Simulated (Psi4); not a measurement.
Single-point calculation, with input and output: C₂H₅NSi (charge −1)

C₂H₅NSi, charge −1, multiplicity 2, computed with wB97X-D/def2-SVPD, UKS (Psi4 1.11).

The geometry was optimised with wB97X-D/def2-SVPD.

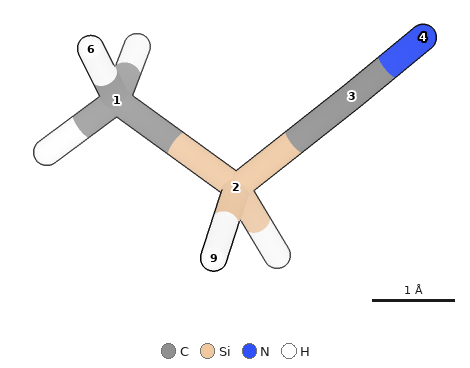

**Figure 1.** The structure as given in the input (stick view, seen at a tilt; atoms are numbered from 1 in the order of the input). Bond lengths as drawn: C–H 1.10 Å, C–N 1.16 Å, C–Si 1.87 Å and H–Si 1.48 Å.

## Input (input.dat)
```
memory 1600 mb

molecule geom {
  -1 2
  C     -0.678236     0.936734    -0.499676
  Si    -0.152508    -0.556590     0.492050
  C      1.646045    -0.912316     0.128663
  N      2.760034    -1.113403    -0.111596
  H     -0.559248     0.753018    -1.576818
  H     -0.075743     1.816242    -0.232069
  H     -1.734972     1.171075    -0.305014
  H     -0.901949    -1.782623     0.117939
  H     -0.243017    -0.329527     1.956642
  symmetry c1
}

set {
  basis     def2-SVPD
  reference uks
}

e, wfn = energy('wb97x-d', return_wfn=True)
```

Machine: 1 thread of Intel Xeon @ 2.50GHz (Skylake/Cascade Lake), 160 GiB of memory available, shared host.

Launched with:
```bash
psi4 input.dat output.dat -n 1
```

## Output
```
Psi4 1.11 release

   => Loading Basis Set <=

    Name: DEF2-SVPD
    Role: ORBITAL
    Keyword: BASIS

   => WB97X-D: Empirical Dispersion <=

    Chai and Head-Gordon Dispersion Correction

        s6 =       1.000000

         ---------------------------------------------------------
                                   SCF
                              UKS Reference
                        1 Threads,   1525 MiB Core
         ---------------------------------------------------------

  ==> Geometry <==

    Molecular point group: c1
    Full point group: C1

    Geometry (in Angstrom), charge = -1, multiplicity = 2:

       Center              X                  Y                   Z               Mass
    ------------   -----------------  -----------------  -----------------  -----------------
         C           -1.276012013060     1.348296382068    -0.608260496056    12.000000000000
         SI          -0.750284013060    -0.145027617932     0.383465503944    27.976926534650
         C            1.048268986940    -0.500753617932     0.020078503944    12.000000000000
         N            2.162257986940    -0.701840617932    -0.220180496056    14.003074004430
         H           -1.157024013060     1.164580382068    -1.685402496056     1.007825032230
         H           -0.673519013060     2.227804382068    -0.340653496056     1.007825032230
         H           -2.332748013060     1.582637382068    -0.413598496056     1.007825032230
         H           -1.499725013060    -1.371060617932     0.009354503944     1.007825032230
         H           -0.840793013060     0.082035382068     1.848057503944     1.007825032230

  Running in c1 symmetry.

  Rotational constants: A =      0.47786  B =      0.11057  C =      0.09441 [cm^-1]
  Rotational constants: A =  14325.97363  B =   3314.89047  C =   2830.23923 [MHz]
  Nuclear repulsion =  137.323363726809760

  Charge       = -1
  Multiplicity = 2
  Electrons    = 39
  Nalpha       = 20
  Nbeta        = 19

  ==> Algorithm <==

  SCF Algorithm Type is DF.
  DIIS enabled.
  MOM disabled.
  Fractional occupation disabled.
  Guess Type is SAD.
  Energy threshold   = 1.00e-06
  Density threshold  = 1.00e-06
  Integral threshold = 1.00e-12

  ==> Primary Basis <==

  Basis Set: DEF2-SVPD
    Blend: DEF2-SVPD
    Number of shells: 54
    Number of basis functions: 124
    Number of Cartesian functions: 132
    Spherical Harmonics?: true
    Max angular momentum: 2

  ==> DFT Potential <==

   => LibXC <=

    Version 7.1.2

   => Composite Functional: WB97X-D <=

    wB97X-D Hyb-GGA Exchange-Correlation Functional

    Deriv               =              1
    GGA                 =           TRUE
    Meta                =          FALSE

    Exchange Hybrid     =           TRUE
    MP2 Hybrid          =          FALSE

   => Exchange-Correlation Functionals <=

    1.0000   wB97X-D range-separated functional

   => Exact (HF) Exchange <=

    0.7780            HF,LR [omega = 0.2000]
    0.2220               HF

   => LibXC Density Thresholds  <==

    XC_HYB_GGA_XC_WB97X_D:  1.00E-14

   => Molecular Quadrature <=

    Radial Scheme          =       TREUTLER
    Pruning Scheme         =           NONE
    Nuclear Scheme         =       TREUTLER

    Blocking Scheme        =         OCTREE
    BS radius alpha        =              1
    Pruning alpha          =              1
    Radial Points          =             75
    Spherical Points       =            302
    Total Points           =         195559
    Total Blocks           =           1508
    Max Points             =            256
    Max Functions          =            123
    Weights Tolerance      =       1.00E-15

   => Loading Basis Set <=

    Name: (DEF2-SVPD AUX)
    Role: JKFIT
    Keyword: DF_BASIS_SCF

  ==> Integral Setup <==

  DFHelper Memory: AOs need 0.156 GiB; user supplied 0.515 GiB.
  SCF_SUBTYPE=INCORE selected. In-core MEM_DF algorithm will be used.
  Using in-core AOs.

  ==> MemDFJK: Density-Fitted J/K Matrices <==

    J tasked:                   Yes
    K tasked:                   Yes
    wK tasked:                  Yes
    Omega:                2.000E-01
    Memory [MiB]:               527
    Algorithm:                 Core
    Schwarz Cutoff:           1E-12
    Mask sparsity (%):       0.9625
    Fitting Condition:        1E-10

   => Auxiliary Basis Set <=

  Basis Set: (DEF2-SVPD AUX)
    Blend: DEF2-UNIVERSAL-JKFIT
    Number of shells: 143
    Number of basis functions: 445
    Number of Cartesian functions: 526
    Spherical Harmonics?: true
    Max angular momentum: 4

  Cached 100.0% of DFT collocation blocks in 0.603 [GiB].

  Minimum eigenvalue in the overlap matrix is 2.9226572972E-04.
  Reciprocal condition number of the overlap matrix is 3.3718702242E-05.
    Using symmetric orthogonalization.

  ==> Pre-Iterations <==

  SCF Guess: Superposition of Atomic Densities via on-the-fly atomic UHF (no occupation information).

   -------------------------
    Irrep   Nso     Nmo
   -------------------------
     A        124     124
   -------------------------
    Total     124     124
   -------------------------

  ==> Iterations <==

                           Total Energy        Delta E     RMS |[F,P]|

   @DF-UKS iter SAD:  -422.22428423223994   -4.22224e+02   0.00000e+00
   @DF-UKS iter   1:  -422.82845100799977   -6.04167e-01   6.07446e-03 DIIS/ADIIS
   @DF-UKS iter   2:  -422.64332982490100    1.85121e-01   7.68481e-03 DIIS/ADIIS
   @DF-UKS iter   3:  -423.15256000641284   -5.09230e-01   1.70262e-03 DIIS/ADIIS
   @DF-UKS iter   4:  -423.17427805532162   -2.17180e-02   6.17826e-04 DIIS/ADIIS
   @DF-UKS iter   5:  -423.17861736679845   -4.33931e-03   2.01361e-04 DIIS/ADIIS
   @DF-UKS iter   6:  -423.17947659986282   -8.59233e-04   1.17134e-04 DIIS/ADIIS
   @DF-UKS iter   7:  -423.18008905965752   -6.12460e-04   6.03169e-05 DIIS
   @DF-UKS iter   8:  -423.18034933757855   -2.60278e-04   3.09325e-05 DIIS
   @DF-UKS iter   9:  -423.18046371960065   -1.14382e-04   2.08578e-05 DIIS
   @DF-UKS iter  10:  -423.18051854834107   -5.48287e-05   1.26453e-05 DIIS
   @DF-UKS iter  11:  -423.18054184005263   -2.32917e-05   6.78610e-06 DIIS
   @DF-UKS iter  12:  -423.18055074759570   -8.90754e-06   3.45794e-06 DIIS
   @DF-UKS iter  13:  -423.18055408971520   -3.34212e-06   2.01094e-06 DIIS
   @DF-UKS iter  14:  -423.18055517183677   -1.08212e-06   1.13951e-06 DIIS
   @DF-UKS iter  15:  -423.18055546499028   -2.93154e-07   4.78080e-07 DIIS
  Energy and wave function converged.

  ==> Post-Iterations <==

   Electrons on quadrature grid:
      Nalpha   =   19.9998509131 ; deviation = -1.491e-04
      Nbeta    =   18.9999777472 ; deviation = -2.225e-05
      Ntotal   =   38.9998286604 ; deviation = -1.713e-04

   @Spin Contamination Metric:   3.790453697E-03
   @S^2 Expected:                7.500000000E-01
   @S^2 Observed:                7.537904537E-01
   @S   Expected:                5.000000000E-01
   @S   Observed:                5.000000000E-01

    Orbital Energies [Eh]
    ---------------------

    Alpha Occupied:

       1A    -66.117784     2A    -14.258107     3A    -10.137348
       4A    -10.129703     5A     -5.244083     6A     -3.593824
       7A     -3.592275     8A     -3.590521     9A     -0.810921
      10A     -0.643356    11A     -0.494136    12A     -0.363150
      13A     -0.347093    14A     -0.324731    15A     -0.280312
      16A     -0.279627    17A     -0.267576    18A     -0.243481
      19A     -0.239575    20A      0.050021

    Alpha Virtual:

      21A      0.213030    22A      0.230672    23A      0.231609
      24A      0.237800    25A      0.276141    26A      0.288012
      27A      0.294777    28A      0.305103    29A      0.318403
      30A      0.331319    31A      0.360790    32A      0.362236
      33A      0.369070    34A      0.391885    35A      0.400698
      36A      0.402650    37A      0.438782    38A      0.440902
      39A      0.473077    40A      0.477923    41A      0.479710
      42A      0.488736    43A      0.501598    44A      0.512597
      45A      0.524619    46A      0.538836    47A      0.543617
      48A      0.556582    49A      0.562148    50A      0.564245
      51A      0.576705    52A      0.581162    53A      0.606841
      54A      0.614853    55A      0.626996    56A      0.634675
      57A      0.645789    58A      0.656576    59A      0.682014
      60A      0.705726    61A      0.714859    62A      0.716961
      63A      0.727398    64A      0.772125    65A      0.811892
      66A      0.836410    67A      0.839625    68A      0.859746
      69A      0.914734    70A      0.921137    71A      0.942762
      72A      0.987609    73A      1.002036    74A      1.025169
      75A      1.029204    76A      1.044076    77A      1.084108
      78A      1.107022    79A      1.124448    80A      1.142789
      81A      1.189499    82A      1.218609    83A      1.235908
      84A      1.243173    85A      1.305323    86A      1.312735
      87A      1.377401    88A      1.388607    89A      1.389864
      90A      1.416292    91A      1.465793    92A      1.529790
      93A      1.535286    94A      1.799712    95A      1.820270
      96A      1.844811    97A      1.907144    98A      1.917558
      99A      1.992903   100A      2.031871   101A      2.045301
     102A      2.072146   103A      2.089159   104A      2.124308
     105A      2.130899   106A      2.142731   107A      2.162265
     108A      2.238927   109A      2.287832   110A      2.292958
     111A      2.366978   112A      2.535608   113A      2.577579
     114A      2.718344   115A      2.722038   116A      2.748763
     117A      2.760902   118A      2.998158   119A      3.030526
     120A      3.177514   121A      3.178786   122A      3.290305
     123A      3.308885   124A      3.753867

    Beta Occupied:

       1A    -66.117389     2A    -14.254340     3A    -10.137574
       4A    -10.126873     5A     -5.243649     6A     -3.593535
       7A     -3.591985     8A     -3.589333     9A     -0.804241
      10A     -0.639505    11A     -0.485816    12A     -0.359220
      13A     -0.345318    14A     -0.321588    15A     -0.277626
      16A     -0.269298    17A     -0.261322    18A     -0.236913
      19A     -0.229612

    Beta Virtual:

      20A      0.203384    21A      0.227445    22A      0.232933
      23A      0.241678    24A      0.259568    25A      0.282836
      26A      0.294441    27A      0.299896    28A      0.306107
      29A      0.324255    30A      0.331117    31A      0.358978
      32A      0.360325    33A      0.371030    34A      0.399054
      35A      0.400259    36A      0.400514    37A      0.441916
      38A      0.454395    39A      0.475598    40A      0.476431
      41A      0.479000    42A      0.489360    43A      0.511244
      44A      0.516743    45A      0.524330    46A      0.543067
      47A      0.544238    48A      0.560108    49A      0.565045
      50A      0.569537    51A      0.574074    52A      0.592334
      53A      0.613932    54A      0.622654    55A      0.626358
      56A      0.637859    57A      0.643713    58A      0.655790
      59A      0.681935    60A      0.708343    61A      0.714871
      62A      0.719093    63A      0.727593    64A      0.771620
      65A      0.812611    66A      0.838742    67A      0.840411
      68A      0.862052    69A      0.913837    70A      0.921637
      71A      0.943354    72A      0.991018    73A      1.001538
      74A      1.025256    75A      1.027618    76A      1.047328
      77A      1.084639    78A      1.105865    79A      1.126699
      80A      1.147314    81A      1.193352    82A      1.222281
      83A      1.238355    84A      1.243031    85A      1.307834
      86A      1.313912    87A      1.377553    88A      1.389394
      89A      1.391022    90A      1.416645    91A      1.468304
      92A      1.533225    93A      1.544624    94A      1.801120
      95A      1.821280    96A      1.846415    97A      1.905792
      98A      1.918026    99A      1.993256   100A      2.033817
     101A      2.047964   102A      2.074531   103A      2.093480
     104A      2.124958   105A      2.131555   106A      2.143133
     107A      2.163977   108A      2.240228   109A      2.289676
     110A      2.294612   111A      2.368007   112A      2.537374
     113A      2.578041   114A      2.731705   115A      2.735587
     116A      2.750319   117A      2.762576   118A      3.001290
     119A      3.032570   120A      3.180413   121A      3.189380
     122A      3.291883   123A      3.310405   124A      3.758606

    Final Occupation by Irrep:
              A
    DOCC [    19 ]
    SOCC [     1 ]
    NA   [    20 ]
    NB   [    19 ]

  @DF-UKS Final Energy:  -423.18055546499028

   => Energetics <=

    Nuclear Repulsion Energy =            137.3233637268097596
    One-Electron Energy =                -859.7195784373727747
    Two-Electron Energy =                 327.7972491015390801
    DFT Exchange-Correlation Energy =     -28.5789439757293948
    Empirical Dispersion Energy =          -0.0026458802369152
    VV10 Nonlocal Energy =                  0.0000000000000000
    Total Energy =                       -423.1805554649902774

  UHF NO Occupations:
  HONO-2 :   18  A 1.9996029
  HONO-1 :   19  A 1.9987261
  HONO-0 :   20  A 1.0000000
  LUNO+0 :   21  A 0.0012739
  LUNO+1 :   22  A 0.0003971
  LUNO+2 :   23  A 0.0000823
  LUNO+3 :   24  A 0.0000440

Computation Completed

Properties will be evaluated at   0.000000,   0.000000,   0.000000 [a0]

Properties computed using the SCF density matrix

 Multipole Moments:

 ------------------------------------------------------------------------------------
     Multipole            Electronic (a.u.)      Nuclear  (a.u.)        Total (a.u.)
 ------------------------------------------------------------------------------------

 L = 1.  Multiply by 2.5417464519 to convert [e a0] to [Debye]
 Dipole X            :          5.8688759           -6.1197599           -0.2508841
 Dipole Y            :         -3.4122597            3.4543863            0.0421266
 Dipole Z            :          0.5934200           -0.5368350            0.0565850
 Magnitude           :                                                    0.2606134

 ------------------------------------------------------------------------------------

	total time  =         24 seconds =       0.40 minutes

    Psi4 run time: 0:00:24.41
```

## Key numbers

| quantity | value |
| --- | --- |
| outcome | converged |
| total energy | −423.180555 hartree |
| dispersion energy | −0.002646 hartree |
| basis functions | 124 |
| ⟨S²⟩ | 0.754 |
| wall time | 26 s |
| peak memory | 0.99 GiB |

Further notes kept with the run: unbound anion.
